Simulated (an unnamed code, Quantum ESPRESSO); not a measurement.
# Mode couplings of Ta (Im-3m) in a second program, part 2 of 5

Each step names its level of theory.

So far. Step 2 (Relaxation): The largest force is now zero by symmetry and the largest stress component 0.0011 GPa. Step 3 (Ground state with pw.x): With these potentials, mesh and smearing the cell is at -0.51 GPa. The relaxed cell has a = 3.316 Å (conventional setting).

## 4. Second program, linear response: Fermi–Dirac smearing of 0.1 eV

Level of this step: DFT PBE, scalar-relativistic, plane waves, GBRV ultrasoft pseudopotentials (Quantum ESPRESSO).

ph.x gives each mode's frequency and linewidth; λ of a mode follows from Gaussian double-delta sums over the k mesh, here at four widths.

Input file ph.in:

```
phonons and couplings
 &inputph
    prefix='x',
    outdir='./tmp',
    tr2_ph=1.0d-15,
    fildyn='x.dyn',
    fildvscf='dvscf',
    ldisp=.true.,
    nq1=3,
    nq2=3,
    nq3=3,
    electron_phonon='simple',
    el_ph_ngauss=0,
    el_ph_sigma=0.00734986,
    el_ph_nsigma=4,
    alpha_mix(1)=0.5,
    amass(1)=180.9479,
 /
```

Launch:

```bash
> OMP_NUM_THREADS=1 mpirun -n 4 ph.x -nk 4 -in ph.in > ph.x.log
```

The program printed:

```text
[banner, memory and clock lines left out]
Program PHONON v.7.5

     ./tmp/x.save/

     IMPORTANT: XC functional enforced from input :
     Exchange-correlation= PBE
                           (   1   4   3   4   0   0   0)
     Any further DFT definition will be discarded
     Please, verify this is what you really want

     G-vector sticks info

     negative rho (up, down):  9.877E-02 0.000E+00
     Reading collected, re-writing distributed wavefunctions in ./tmp/

     Dynamical matrices for ( 3, 3, 3)  uniform grid of q-points
     (   4 q-points):
       N         xq(1)         xq(2)         xq(3)
       1   0.000000000   0.000000000   0.000000000
       2   0.288675135   0.288675135   0.000000000
       3   0.577350269   0.288675135   0.288675135
       4  -0.000000000  -0.000000000   0.577350269

     Number and degeneracy of irreps per q-point
       N         xq(1)         xq(2)         xq(3)   N irreps
       1   0.000000000   0.000000000   0.000000000       1
        3
       2   0.288675135   0.288675135   0.000000000       3
     No degeneracy
       3   0.577350269   0.288675135   0.288675135       2
        1   2
       4  -0.000000000  -0.000000000   0.577350269       2
        1   2

     Saving dvscf to file. Distribute only q points, not irreducible representations.

     Calculation of q =    0.0000000   0.0000000   0.0000000

     phonons and couplings

     bravais-lattice index     =            0
     lattice parameter (alat)  =       5.4264  a.u.
     unit-cell volume          =     123.0022 (a.u.)^3
     number of atoms/cell      =            1
     number of atomic types    =            1
     kinetic-energy cut-off    =      45.0000  Ry
     charge density cut-off    =     360.0000  Ry
     convergence threshold     =      1.0E-15
     beta                      =       0.5000
     number of iterations used =            4
     Exchange-correlation= PBE
                           (   1   4   3   4   0   0   0)

     celldm(1)=    5.42640  celldm(2)=    0.00000  celldm(3)=    0.00000
     celldm(4)=    0.00000  celldm(5)=    0.00000  celldm(6)=    0.00000

     crystal axes: (cart. coord. in units of alat)
               a(1) = ( -0.5774  0.5774  0.5774 )
               a(2) = (  0.5774 -0.5774  0.5774 )
               a(3) = (  0.5774  0.5774 -0.5774 )

     reciprocal axes: (cart. coord. in units 2 pi/alat)
               b(1) = ( -0.0000  0.8660  0.8660 )
               b(2) = (  0.8660 -0.0000  0.8660 )
               b(3) = (  0.8660  0.8660  0.0000 )

     Atoms inside the unit cell:

     Cartesian axes

     site n.  atom      mass           positions (alat units)
        1  Ta    180.9479   tau(    1) = (    0.00000    0.00000    0.00000  )

     Computing dynamical matrix for
                    q = (   0.0000000   0.0000000   0.0000000 )

     49 Sym.Ops. (with q -> -q+G )

     G cutoff =  268.5134  (  14243 G-vectors)     FFT grid: ( 36, 36, 36)
     G cutoff =  134.2567  (   5017 G-vectors)  smooth grid: ( 24, 24, 24)

     number of k points=    72  Fermi-Dirac smearing, width (Ry)=  0.0073

     PseudoPot. # 1 for Ta read from file:
     ./pseudo/Ta.upf
     Pseudo is Ultrasoft + core correction, Zval = 13.0
     Using radial grid of  921 points,  7 beta functions with:
                l(1) =   0
                l(2) =   0
                l(3) =   1
                l(4) =   1
                l(5) =   2
                l(6) =   2
                l(7) =   3
     Q(r) pseudized with  6 coefficients,  rinner =    1.300   1.300   1.300
                                                       1.300   1.300   1.300
                                                       1.300

     Mode symmetry, O_h (m-3m)  point group:

     Atomic displacements:
     There are    1 irreducible representations

     Representation     1      3 modes -  To be done

     Alpha used in Ewald sum =   2.8000

     negative rho (up, down):  9.877E-02 0.000E+00

     Representation #   1 modes #   1   2   3

     Self-consistent Calculation

     Pert. #  1: Fermi energy shift (Ry) =     1.8849E-27    -3.1347E-38
     Pert. #  2: Fermi energy shift (Ry) =     6.4623E-27    -1.2539E-37
     Pert. #  3: Fermi energy shift (Ry) =    -6.9336E-27    -4.7020E-38

      thresh= 1.000E-02 alpha_mix =  0.500 |ddv_scf|^2 =  1.375E-06

     Pert. #  1: Fermi energy shift (Ry) =     2.0841E-25     2.9387E-39
     Pert. #  2: Fermi energy shift (Ry) =     5.3853E-26     7.8366E-39
     Pert. #  3: Fermi energy shift (Ry) =     2.8737E-25     3.4285E-39

      thresh= 1.173E-04 alpha_mix =  0.500 |ddv_scf|^2 =  8.878E-08

     Pert. #  1: Fermi energy shift (Ry) =     2.4772E-26     3.5204E-40
     Pert. #  2: Fermi energy shift (Ry) =     4.3082E-27    -1.5306E-40
     Pert. #  3: Fermi energy shift (Ry) =     1.7771E-26    -8.4183E-41

      thresh= 2.980E-05 alpha_mix =  0.500 |ddv_scf|^2 =  2.620E-09

     Pert. #  1: Fermi energy shift (Ry) =     1.7771E-26    -6.1224E-41
     Pert. #  2: Fermi energy shift (Ry) =     6.4623E-27    -5.3571E-41
     Pert. #  3: Fermi energy shift (Ry) =    -1.7872E-26    -5.7397E-41

      thresh= 5.118E-06 alpha_mix =  0.500 |ddv_scf|^2 =  9.138E-12

     Pert. #  1: Fermi energy shift (Ry) =    -1.1848E-26    -8.3704E-43
     Pert. #  2: Fermi energy shift (Ry) =    -2.1541E-27     7.1746E-43
     Pert. #  3: Fermi energy shift (Ry) =     6.3950E-28    -2.6905E-42

      thresh= 3.023E-07 alpha_mix =  0.500 |ddv_scf|^2 =  3.037E-13

     Pert. #  1: Fermi energy shift (Ry) =    -1.4002E-26     1.4349E-42
     Pert. #  2: Fermi energy shift (Ry) =     2.1541E-27    -1.6741E-42
     Pert. #  3: Fermi energy shift (Ry) =    -1.5819E-27     1.3154E-42

      thresh= 5.511E-08 alpha_mix =  0.500 |ddv_scf|^2 =  1.925E-15

     Pert. #  1: Fermi energy shift (Ry) =    -9.1550E-27     0.0000E+00
     Pert. #  2: Fermi energy shift (Ry) =     4.3082E-27     0.0000E+00
     Pert. #  3: Fermi energy shift (Ry) =    -6.7989E-27    -8.9683E-43

      thresh= 4.388E-09 alpha_mix =  0.500 |ddv_scf|^2 =  5.792E-18

     End of self-consistent calculation

     Convergence has been achieved

     Number of q in the star =    1
     List of q in the star:
          1   0.000000000   0.000000000   0.000000000

     Diagonalizing the dynamical matrix

     q = (    0.000000000   0.000000000   0.000000000 )

 **************************************************************************
     freq (    1) =       0.057637 [THz] =       1.922572 [cm-1]
     freq (    2) =       0.057637 [THz] =       1.922572 [cm-1]
     freq (    3) =       0.057637 [THz] =       1.922572 [cm-1]
 **************************************************************************

[...]
number of atoms/cell      =            1
     number of atomic types    =            1
     number of electrons       =        13.00
     number of Kohn-Sham states=           14
     kinetic-energy cutoff     =      45.0000  Ry
     charge density cutoff     =     360.0000  Ry
     Exchange-correlation= PBE
                           (   1   4   3   4   0   0   0)

     celldm(1)=   5.426398  celldm(2)=   0.000000  celldm(3)=   0.000000
     celldm(4)=   0.000000  celldm(5)=   0.000000  celldm(6)=   0.000000

     crystal axes: (cart. coord. in units of alat)
               a(1) = (  -0.577350   0.577350   0.577350 )
               a(2) = (   0.577350  -0.577350   0.577350 )
               a(3) = (   0.577350   0.577350  -0.577350 )

     reciprocal axes: (cart. coord. in units 2 pi/alat)
               b(1) = ( -0.000000  0.866025  0.866025 )
               b(2) = (  0.866025 -0.000000  0.866025 )
               b(3) = (  0.866025  0.866025  0.000000 )

     PseudoPot. # 1 for Ta read from file:
     ./pseudo/Ta.upf
     Pseudo is Ultrasoft + core correction, Zval = 13.0
     Using radial grid of  921 points,  7 beta functions with:
[...]
l(7) =   3
     Q(r) pseudized with  6 coefficients,  rinner =    1.300   1.300   1.300
                                                       1.300   1.300   1.300
                                                       1.300

     atomic species   valence    mass     pseudopotential
     Ta               13.00   180.94790     Ta( 1.00)

     48 Sym. Ops., with inversion, found

   Cartesian axes

     site n.     atom                  positions (alat units)
         1        Ta     tau(   1) = (   0.0000000   0.0000000   0.0000000  )

     number of k points=   588  Fermi-Dirac smearing, width (Ry)=  0.0073

     Number of k-points >= 100: set verbosity='high' to print them.

     Dense  grid:    14243 G-vectors     FFT dimensions: (  36,  36,  36)

     Smooth grid:     5017 G-vectors     FFT dimensions: (  24,  24,  24)

     The potential is recalculated from file :
     ./tmp/_ph0/x.q_4/x.save/charge-density

     negative rho (up, down):  9.877E-02 0.000E+00
     Starting wfcs are   13 atomic +    1 random wfcs

     Band Structure Calculation
     Davidson diagonalization with overlap

     ethr =  7.69E-11,  avg # of iterations = 11.4

     End of band structure calculation

     Number of k-points >= 100: set verbosity='high' to print the bands.

     the Fermi energy is    18.3759 ev

     Writing config to output data dir ./tmp/_ph0/x.q_4/x.save/ :
     XML data file

     phonons and couplings

     bravais-lattice index     =            0
     lattice parameter (alat)  =       5.4264  a.u.
     unit-cell volume          =     123.0022 (a.u.)^3
     number of atoms/cell      =            1
     number of atomic types    =            1
     kinetic-energy cut-off    =      45.0000  Ry
     charge density cut-off    =     360.0000  Ry
     convergence threshold     =      1.0E-15
     beta                      =       0.5000
     number of iterations used =            4
     Exchange-correlation= PBE
                           (   1   4   3   4   0   0   0)

     celldm(1)=    5.42640  celldm(2)=    0.00000  celldm(3)=    0.00000
     celldm(4)=    0.00000  celldm(5)=    0.00000  celldm(6)=    0.00000

     crystal axes: (cart. coord. in units of alat)
               a(1) = ( -0.5774  0.5774  0.5774 )
               a(2) = (  0.5774 -0.5774  0.5774 )
               a(3) = (  0.5774  0.5774 -0.5774 )

     reciprocal axes: (cart. coord. in units 2 pi/alat)
               b(1) = ( -0.0000  0.8660  0.8660 )
               b(2) = (  0.8660 -0.0000  0.8660 )
               b(3) = (  0.8660  0.8660  0.0000 )

     Atoms inside the unit cell:

     Cartesian axes

     site n.  atom      mass           positions (alat units)
        1  Ta    180.9479   tau(    1) = (    0.00000    0.00000    0.00000  )

     Computing dynamical matrix for
                    q = (  -0.0000000  -0.0000000   0.5773503 )

      8 Sym.Ops. (no q -> -q+G )

     G cutoff =  268.5134  (  14243 G-vectors)     FFT grid: ( 36, 36, 36)
     G cutoff =  134.2567  (   5017 G-vectors)  smooth grid: ( 24, 24, 24)

     number of k points=   588  Fermi-Dirac smearing, width (Ry)=  0.0073

     PseudoPot. # 1 for Ta read from file:
     ./pseudo/Ta.upf
     Pseudo is Ultrasoft + core correction, Zval = 13.0
     Using radial grid of  921 points,  7 beta functions with:
                l(1) =   0
                l(2) =   0
                l(3) =   1
                l(4) =   1
                l(5) =   2
                l(6) =   2
                l(7) =   3
     Q(r) pseudized with  6 coefficients,  rinner =    1.300   1.300   1.300
                                                       1.300   1.300   1.300
                                                       1.300

     Mode symmetry, C_4v (4mm)  point group:

     Atomic displacements:
     There are    2 irreducible representations

     Representation     1      1 modes -  To be done

     Representation     2      2 modes -  To be done

     Alpha used in Ewald sum =   2.8000

     negative rho (up, down):  9.877E-02 0.000E+00

     Representation #   1 mode #   1

     Self-consistent Calculation

[...]
End of self-consistent calculation

     Convergence has been achieved

     Representation #   2 modes #   2   3

     Self-consistent Calculation

      thresh= 1.000E-02 alpha_mix =  0.500 |ddv_scf|^2 =  1.508E-05

      thresh= 3.883E-04 alpha_mix =  0.500 |ddv_scf|^2 =  1.337E-07

      thresh= 3.656E-05 alpha_mix =  0.500 |ddv_scf|^2 =  1.579E-08

      thresh= 1.257E-05 alpha_mix =  0.500 |ddv_scf|^2 =  1.284E-10

      thresh= 1.133E-06 alpha_mix =  0.500 |ddv_scf|^2 =  1.914E-12

      thresh= 1.383E-07 alpha_mix =  0.500 |ddv_scf|^2 =  7.301E-14

      thresh= 2.702E-08 alpha_mix =  0.500 |ddv_scf|^2 =  4.504E-15

      thresh= 6.711E-09 alpha_mix =  0.500 |ddv_scf|^2 =  3.458E-17

     End of self-consistent calculation

     Convergence has been achieved

     Number of q in the star =    6
     List of q in the star:
          1   0.000000000   0.000000000   0.577350269
          2   0.577350269  -0.000000000   0.000000000
          3  -0.577350269   0.000000000  -0.000000000
          4  -0.000000000   0.577350269  -0.000000000
          5   0.000000000  -0.577350269   0.000000000
          6  -0.000000000  -0.000000000  -0.577350269

     Diagonalizing the dynamical matrix

     q = (   -0.000000000  -0.000000000   0.577350269 )

 **************************************************************************
     freq (    1) =       4.120481 [THz] =     137.444459 [cm-1]
     freq (    2) =       4.233270 [THz] =     141.206692 [cm-1]
     freq (    3) =       4.233270 [THz] =     141.206692 [cm-1]
 **************************************************************************

     Mode symmetry, C_4v (4mm)  point group:

     freq (   1-   1) =        137.4  [cm-1]   --> A_1  G_1 D_1
     freq (   2-   3) =        141.2  [cm-1]   --> E    G_5 D_5

     Gaussian Broadening:   0.007 Ry, ngauss=   0
     DOS = 13.935629 states/spin/Ry/Unit Cell at Ef= 18.347173 eV
     double delta at Ef =545.778445
[...]
Gaussian Broadening:   0.015 Ry, ngauss=   0
     DOS = 11.062241 states/spin/Ry/Unit Cell at Ef= 18.367884 eV
     double delta at Ef =290.913259
[...]
lambda(    2)=  0.2378   gamma=   45.01 GHz
     lambda(    3)=  0.2378   gamma=   45.01 GHz

     Gaussian Broadening:   0.022 Ry, ngauss=   0
     DOS = 10.020498 states/spin/Ry/Unit Cell at Ef= 18.387612 eV
     double delta at Ef =214.695389
     lambda(    1)=  0.4281   gamma=   69.56 GHz
     lambda(    2)=  0.2230   gamma=   38.24 GHz
     lambda(    3)=  0.2230   gamma=   38.24 GHz

     Gaussian Broadening:   0.029 Ry, ngauss=   0
     DOS =  9.298026 states/spin/Ry/Unit Cell at Ef= 18.406280 eV
     double delta at Ef =174.839203
     lambda(    1)=  0.3782   gamma=   57.02 GHz
     lambda(    2)=  0.2018   gamma=   32.11 GHz
     lambda(    3)=  0.2018   gamma=   32.11 GHz
```

Numbers from this step:

```
highest frequency, solved or plainly interpolated : 141.2 cm⁻¹
omega log against width                           : 13.15, 13.29, 13.42, 13.42 meV, at widths 0.1 to 0.4 eV
```

As ph.x prints them, no sum rule imposed; at the zone centre the sum is no linewidth. Double-delta sums:

| q1 | q2 | q3 | star | mode | omega (meV) | lambda_q, sigma 0.1 eV | lambda_q, sigma 0.2 eV | lambda_q, sigma 0.3 eV | lambda_q, sigma 0.4 eV | half width at sigma 0.2 (meV) |
| --- | --- | --- | --- | --- | --- | --- | --- | --- | --- | --- |
| 0 | 0 | 0 | 1 | 1 | 0.2384 | 0 | 0 | 0 | 0 | 0 |
| 0 | 0 | 0 | 1 | 2 | 0.2384 | 0 | 0 | 0 | 0 | 0 |
| 0 | 0 | 0 | 1 | 3 | 0.2384 | 0 | 0 | 0 | 0 | 0 |
| 0 | 0 | 0.3333 | 12 | 1 | 9.52 | 0.3552 | 0.3291 | 0.3006 | 0.2901 | 0.07618 |
| 0 | 0 | 0.3333 | 12 | 2 | 13.12 | 0.2313 | 0.142 | 0.1257 | 0.1247 | 0.06241 |
| 0 | 0 | 0.3333 | 12 | 3 | 15.44 | 0.6026 | 0.4513 | 0.4349 | 0.4091 | 0.2749 |
| 0 | 0.3333 | 0.3333 | 8 | 1 | 10.25 | 1.317 | 1.007 | 0.7518 | 0.6367 | 0.2702 |
| 0 | 0.3333 | 0.3333 | 8 | 2 | 15.68 | 0.4264 | 0.4036 | 0.3395 | 0.2938 | 0.2536 |
| 0 | 0.3333 | 0.3333 | 8 | 3 | 15.68 | 0.4264 | 0.4036 | 0.3395 | 0.2938 | 0.2536 |
| 0.3333 | 0.3333 | -0.3333 | 6 | 1 | 17.04 | 0.6701 | 0.5214 | 0.4281 | 0.3782 | 0.3868 |
| 0.3333 | 0.3333 | -0.3333 | 6 | 2 | 17.51 | 0.1731 | 0.2378 | 0.223 | 0.2018 | 0.1861 |
| 0.3333 | 0.3333 | -0.3333 | 6 | 3 | 17.51 | 0.1731 | 0.2378 | 0.223 | 0.2018 | 0.1861 |

Mean over the q mesh without its centre; few wavevectors enter, so none of the widths can be taken as converged. Table of coupling constant λ, lambda by Gaussian width:

| Gaussian width (eV) | coupling constant λ, lambda |
| --- | --- |
| 0.100 | 1.45 |
| 0.200 | 1.21 |
| 0.300 | 1.04 |
| 0.400 | 0.937 |

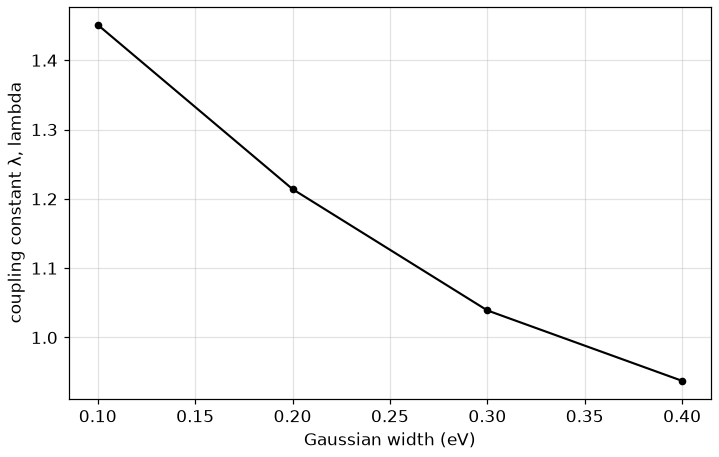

Coupling constant λ, lambda, plotted against Gaussian width.

λ runs from 1.45 at 0.1 eV to 0.937 at 0.4 eV.

[end of part 2 of 5]

[Logs are printed without paths, hosts, clocks, repeated set-up lines and the standing remarks that a program may print on its own settings, such as how far it seeks lower states.]

[Hosts, paths, dates, database ids (printed as entryN), source tags and the programs' standing remarks are cut or masked in the printed files.]
